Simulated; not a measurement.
# Electron bands of MoTeS

A single layer of MoTeS with a hexagonal cell, 3.4 Å from its lowest to its highest nuclei, a = 3.281 Å in the plane. The bands below were computed with PBEsol (a plane-wave cutoff of 420 eV and 6 × 6 × 1 k-points). Dots are the computed points. Zero is the top of the valence band.

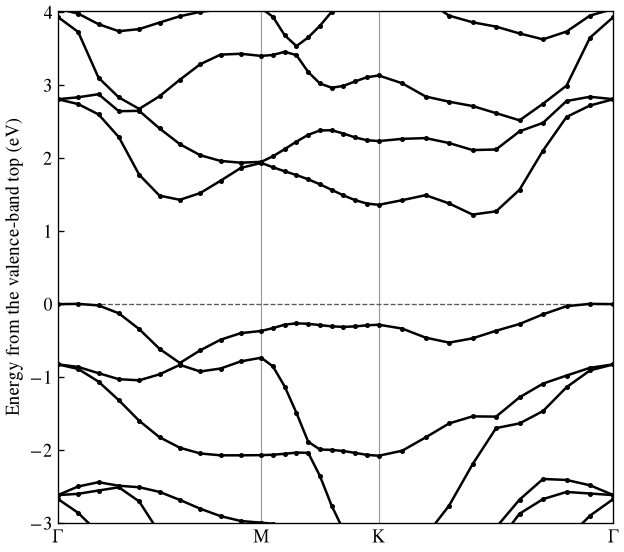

On the lines shown, the highest filled state is between Γ and K (about 10 % of the way from Γ), the lowest empty one between K and Γ (about 40 % of the way from K). The gap between them is 1.22 eV and indirect; the smallest vertical gap is 1.64 eV, between Γ and K (about 50 % of the way from Γ). PBEsol as a rule gives too small a gap, so the measured one is probably larger. Spin–orbit coupling is left out.

Cost of the run (SCF and bands, PBEsol, TeMoS, 3 atoms, k-mesh 6×6×1, cutoff 420 eV): 3.8 s of wall time on 4 threads of Arm Neoverse V2, shared host.
